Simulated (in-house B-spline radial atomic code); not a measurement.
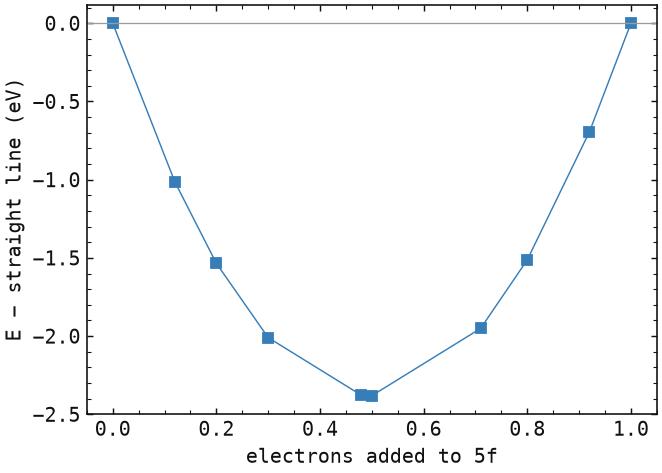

Method: scalar-relativistic (spin-free one-electron X2C) PBE0, spin-polarised, spherical fractional occupations, Fermi nucleus, basis-set limit; computed with an in-house B-spline radial code. The occupation of the 5f shell is varied from Cn³⁺ ([Rn] 5f13 6d9 7s1 (high spin)) to Cn²⁺ ([Rn] 5f14 6d9 7s1 (high spin)), with spherical fractional occupations. The plot shows the total energy less the straight line between the end points.

Question: What does the shape say about the method?

Answer: The curve is convex (below the straight line), with the largest deviation among the points computed, −2.38 eV, at 0.5. The end points differ by 107.4 eV, the energy to take the electron out. Convexity is the mark of the delocalisation error, which puts fractional charges too low; for p, d and f shells the spherical spreading of the fraction adds to it. The shell lies under occupied ones, so the straight line is a guide here rather than an exact condition. Exact exchange at spherical fractional occupations leaves self-interaction in partly filled shells, which adds to the curvature.

Timing: 10 timed runs behind this took 0.62 to 1.1 s of wall time each (median 0.9 s), on one thread (processor not recorded).
